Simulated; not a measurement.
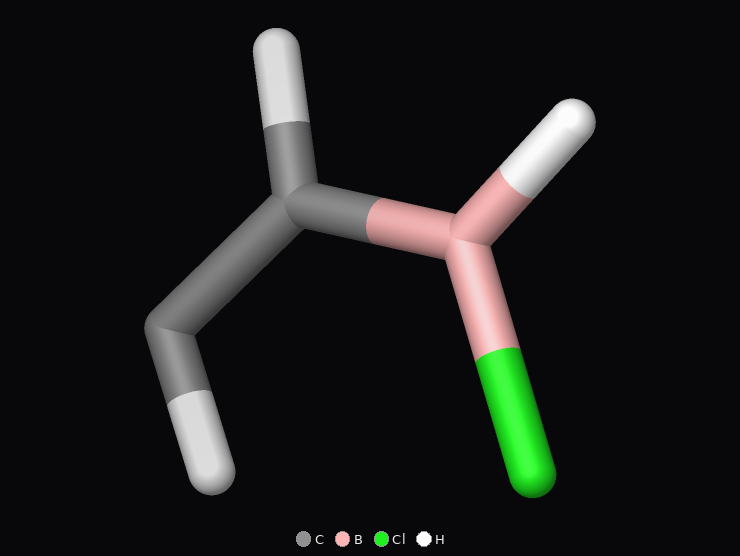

The species has charge −1 and is a spin singlet. The computed structure is the end point of a PBE-D4/def2-SVPD optimisation. No frequency run is at hand to confirm it as a minimum. Method: RKS PBE-D4/def2-SVPD.

Computed properties:

The species is C₂H₃BCl⁻.
- dispersion correction: −15.4 kJ/mol

Cost: the run behind this (7 atoms in its input) took 16 s on 2 threads of Arm Neoverse V2. The host was shared with other jobs. The program was a development build.
